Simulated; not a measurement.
# States layer by layer in Se/Al(100)

The density of states of Se/Al(100), projected onto the atoms of each layer (PBE, 6 × 6 k-points in the plane). Symbols along the top name the layers, the dashed line is the Fermi level. The brightest or darkest 1 % of values share one colour.

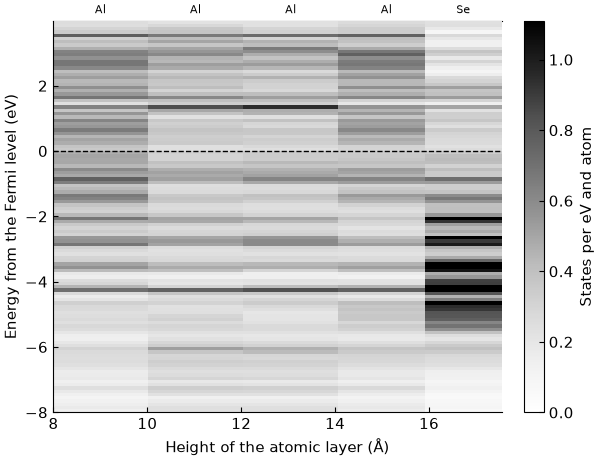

Within 1 eV of the Fermi level the Al layer at 9.0 Å has the most states, 0.53 per eV and atom, and several layers, among them the Se one at 16.7 Å, the fewest, 0.36. There is one Se atom to 32.8 Å² of surface. Se sits on the upper face alone, in hollows; whether it would rather sit elsewhere isn't told here. The lower face is bare.

Values given without a source come from calculations.

Measured cost: 66 s on 4 threads of Arm Neoverse N1, shared host (relaxation of atoms and DOS, PBE, Al16Se, 17 atoms, k-mesh 6×6×1, cutoff 420 eV).
